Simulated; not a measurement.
## Atomic calculation for V⁷⁺

- system: the vanadium ion V⁷⁺ in the configuration [Ne] 3s2 3p3.75 3d0.25 (3p: 3 up, 0.75 down, 3d: 0.25 up, 0 down).
- method: scalar-relativistic Kohn-Sham, B86b exchange with PBE correlation, spin-polarised, spherical densities, point nucleus (the in-house radial solver)

### Input
```
Z 23
configuration [Ne] 3s2 3p3.75 3d0.25 4s0 4p0 4d0 4f0
relativity scalar-relativistic
functional b86_mgc,pbe
spin polarised
nucleus point
c 137.035999084
```

Energies in input and log are in hartree, lengths in bohr.

### Output
```
1s      1   1.0000        -202.50823619
2s      1   1.0000         -27.35411420
2p      1   3.0000         -23.72306368
3s      1   1.0000          -7.14824173
3p      1   3.0000          -6.12209406
3d      1   0.2500          -4.55474268
4s      1   0.0000          -2.95838692
4p      1   0.0000          -2.61925524
4d      1   0.0000          -2.11934792
4f      1   0.0000          -1.79011578
1s      2   1.0000        -202.46745975
2s      2   1.0000         -27.31435693
2p      2   3.0000         -23.66941776
3s      2   1.0000          -6.94928689
3p      2   0.7500          -5.92878058
3d      2   0.0000          -4.38309713
4s      2   0.0000          -2.89476846
4p      2   0.0000          -2.56062999
4d      2   0.0000          -2.07136720
4f      2   0.0000          -1.73296944
Etot -932.6946863018698
Ekin 941.7210123064614
Encl -2137.954742206308
Eh 304.9032421145331
Exc -41.36419851655647
err 4.331966102503017e-09
it 14
```

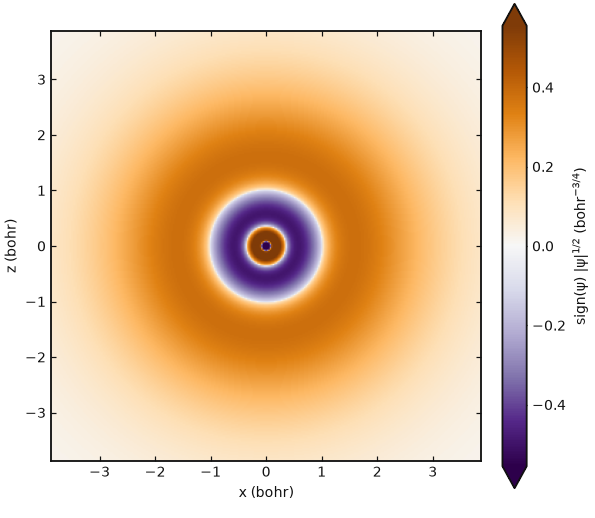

*The 4s orbital of up spin. In the xz plane through the nucleus, the colour gives the signed square root of ψ. The radial function comes from the spherical calculation and is multiplied by a real spherical harmonic; the overall sign is chosen so that the largest lobe of P(r) is positive; at the scalar-relativistic level it is the large component.*

It has no angular node and 3 radial nodes, at r = 0.0864, 0.360 and 1.02 bohr. The outermost maximum of P² lies at 1.81 bohr, ⟨r⟩ = 1.88 bohr, 90 % of the charge lies within 2.66 bohr, and the eigenvalue is −80.5 eV (the orbital is empty).

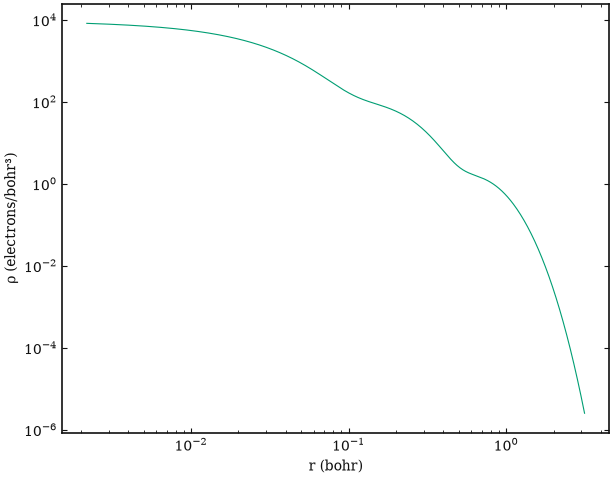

*The electron density ρ(r) on a logarithmic scale.*

The density falls from 8100 electrons/bohr³ at the inner end (r = 0.0022 bohr) to 0.001 at r = 2.16 bohr, a common measure of the size of an atom or ion. The steps in the slope mark the shells; the radial density has its minima at 0.10 and 0.55 bohr.

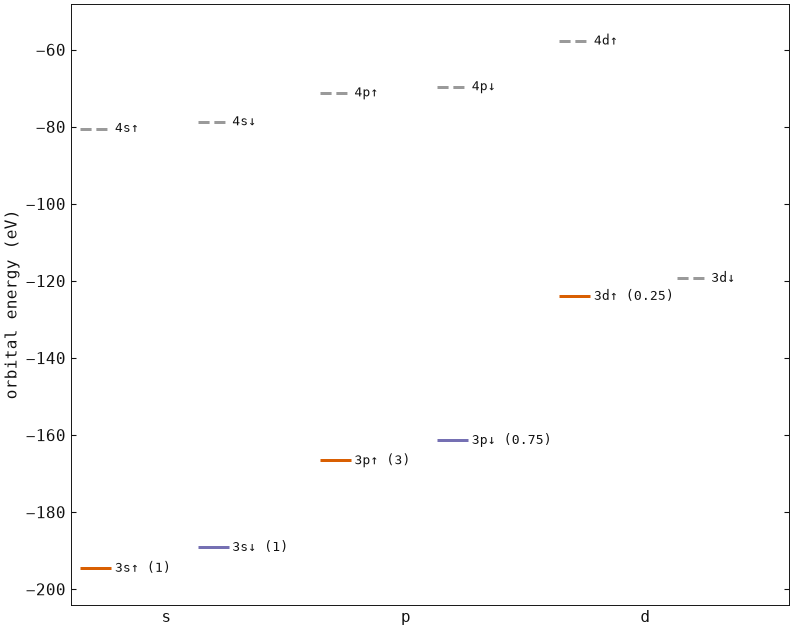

*The outer levels are drawn by angular momentum (occupations in brackets, up spins at the left of each column and down spins at the right, empty levels dashed).*

The highest occupied level is 3d up at −123.9 eV. From the top down the occupied levels run 3d up (−123.9 eV), 3p down (−161.3 eV), 3p up (−166.6 eV), 3s down (−189.1 eV), 3s up (−194.5 eV). The lowest empty level drawn is 3d down at −119.3 eV. The largest exchange splitting (down less up) among the shells drawn in both spins is that of 3s, 5.41 eV.

### Summary

```
                       quantity                      value
                        outcome                  converged
                   total energy        −932.694686 hartree
                 kinetic energy         941.721012 hartree
        electron–nucleus energy         −2137.9547 hartree
                 Hartree energy         304.903242 hartree
    exchange–correlation energy         −41.364199 hartree
radius at density 0.001 e/bohr³                  2.16 bohr
                 SCF iterations                         14
                       hardware  1 CPU thread, shared host
```

The run behind this took 0.16 s (wall time) on one thread (processor not recorded).
